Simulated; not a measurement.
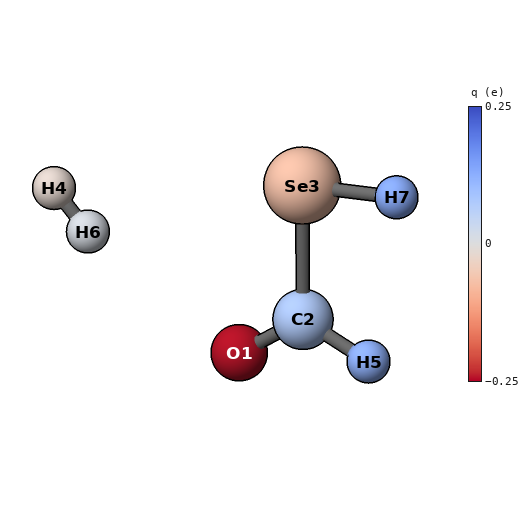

Atoms are coloured by their Mulliken charges. The geometry was computed by an optimisation with PBE0-D4/def2-TZVP. No frequency run is at hand to confirm it as a minimum. Properties computed with RKS PBE0-D4/def2-TZVP.

Give the Mulliken charges atom by atom.

| atom | value (e) |
| --- | --- |
| O1 | −0.24 |
| C2 | 0.07 |
| Se3 | −0.07 |
| H4 | −0.02 |
| H5 | 0.12 |
| H6 | 0.01 |
| H7 | 0.12 |

Mulliken values depend strongly on the basis set and can even reverse the polarity of a bond.

The PBE0-D4/def2-TZVP run behind this (7 atoms in its input) took 9.5 s on 2 threads of AMD EPYC 9R14. The host was shared, and the program was a development build.
